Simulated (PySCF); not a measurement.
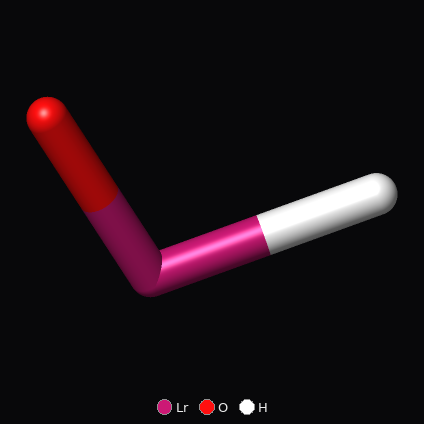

Rendered structure (stick style).

The species is neutral and a spin singlet.

What does the picture show?

Formula HLrO. This geometry has Cs symmetry. Coordination: 1 Lr bent.

More results for the same structure follow; atom numbers are the same in all pictures, views and colours differ. The computed structure is the end point of a PBE0/RSC97/def2-TZVP with core potentials optimisation.

Vibrations

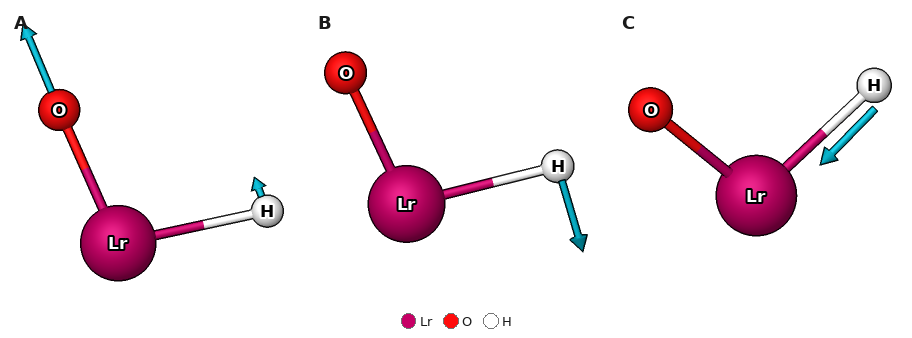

3 normal modes of one molecule or complex, as arrows. Harmonic vibrations computed with RKS-based PBE0, Lr Stuttgart RSC 1997 with ECP60, O def2-TZVP, H def2-TZVP; scalar-relativistic core potentials; density fitting (PySCF 2.14.0) at a stationary point of the same level.

Match the panels to the wavenumbers 502 cm⁻¹, 846 cm⁻¹, 1537 cm⁻¹.

A: 846 cm⁻¹, Lr–O stretching
B: 502 cm⁻¹, H–Lr–O bending
C: 1537 cm⁻¹, Lr–H stretching

Electronic properties

Properties computed with RKS-based PBE0, Lr Stuttgart RSC 1997 with ECP60, O def2-TZVP, H def2-TZVP; scalar-relativistic core potentials; density fitting (PySCF 2.14.0).

What is the HOMO energy (Kohn–Sham orbital)?

−6.77 eV.

Estimate the dipole moment.

7.25 D.

What is the ideal-gas entropy at 298 K (rigid rotor, harmonic)?

269.3 J/(mol K).

Estimate the HOMO–LUMO gap.

4.21 eV.

Bond orders

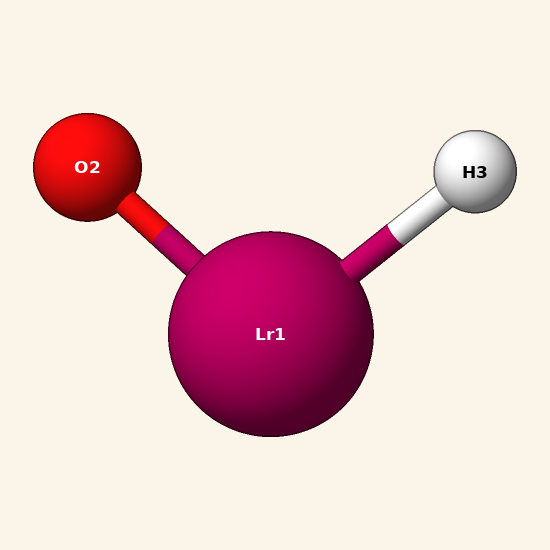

Every bond is drawn as one stick. Level of theory: PBE0/RSC97/def2-TZVP, core potentials on Lr (PySCF 2.14.0).

List the Mayer bond orders of Lr1–O2, Lr1–H3.

```
  bond  Mayer order  length (Å)
Lr1–O2         2.03       1.827
Lr1–H3         0.97       1.921
```

Charges

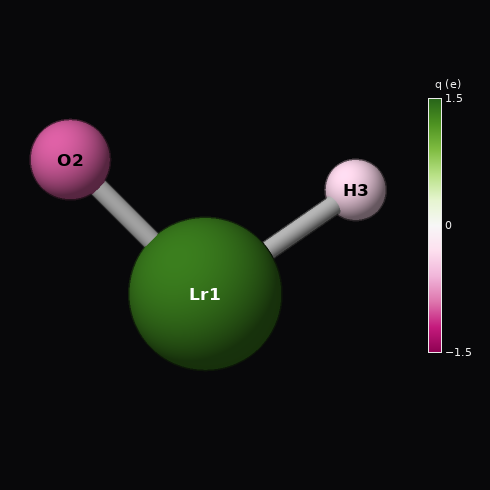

Atoms are coloured by their atomic polar tensor charges. Properties computed with RKS-based PBE0, Lr Stuttgart RSC 1997 with ECP60, O def2-TZVP, H def2-TZVP; scalar-relativistic core potentials; density fitting (PySCF 2.14.0).

Give the atomic polar tensor charges atom by atom.

```tsv
atom	value (e)
Lr1	1.35
O2	−0.98
H3	−0.37
```

The search tried a few shapes and spins; others may lie lower.

Run time: the PySCF run behind this (3 atoms in its input) took 88 s of wall time on 2 threads of Arm Neoverse V2. The host was shared with other jobs.
